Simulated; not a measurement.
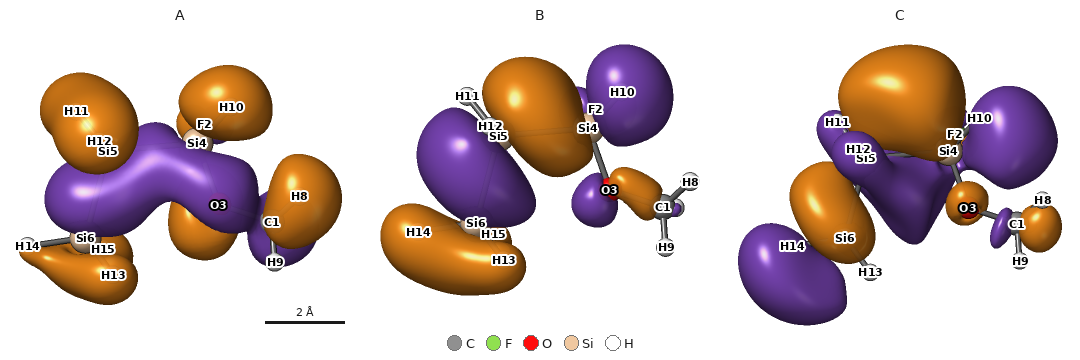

CH9FOSi3. Three frontier orbitals at ±0.05 Å⁻³ᐟ² (orange and purple are the two phases), in no order.

Geometry: B3LYP-D3(BJ)/def2-SVP.

Theory: isolated molecule in a Gaussian basis; Kohn-Sham density functional theory, functional PBE0.

```xyz
15

C     1.7341    1.2181   -2.0387
F    -0.6506   -1.1377   -1.4802
O     1.1331    0.7664   -0.8407
Si   -0.4324    0.2549   -0.6526
Si   -0.5780   -0.1571    1.6443
Si    1.6152   -0.6885    2.3055
H     1.9454    0.3760   -2.7201
H     1.0917    1.9442   -2.5701
H     2.6847    1.7132   -1.7899
H    -1.3698    1.2357   -1.2726
H    -1.5334   -1.2697    1.9244
H    -1.0555    1.0715    2.3491
H     2.4755    0.5206    2.1691
H     1.6526   -1.1519    3.7248
H     2.1447   -1.7753    1.4324
```

Q: Order the three orbitals by energy and name them.

A: A is the HOMO−1 (−8.71 eV). It lies mainly on O3 (about 35 %), Si5 (about 15 %), Si6 (about 10 %), Si4 (about 10 %) and C1 (about 10 %). B is the HOMO (−7.98 eV). Its weight (Hirshfeld) is mainly on Si5 (about 35 %), Si4 (about 20 %), Si6 (about 20 %) and H10 (about 10 %). C is the LUMO (−0.38 eV). Its weight (Hirshfeld) is mainly on Si4 (about 30 %), Si5 (about 25 %), Si6 (about 20 %) and H14 (about 5 %).

Q: What is the HOMO–LUMO gap?

A: 7.60 eV between the orbital energies.

Run time: the run behind this (15 atoms in its input) took 7.8 s (wall time) on 2 threads of Intel Xeon Platinum 8488C (Sapphire Rapids). Launch command: `dft run input.yaml --threads 2 --pin off --max-ram 5220MiB --events-out events.jsonl --progress --plain --runs-dir runs`. The host was shared with other jobs. The program was a development build.
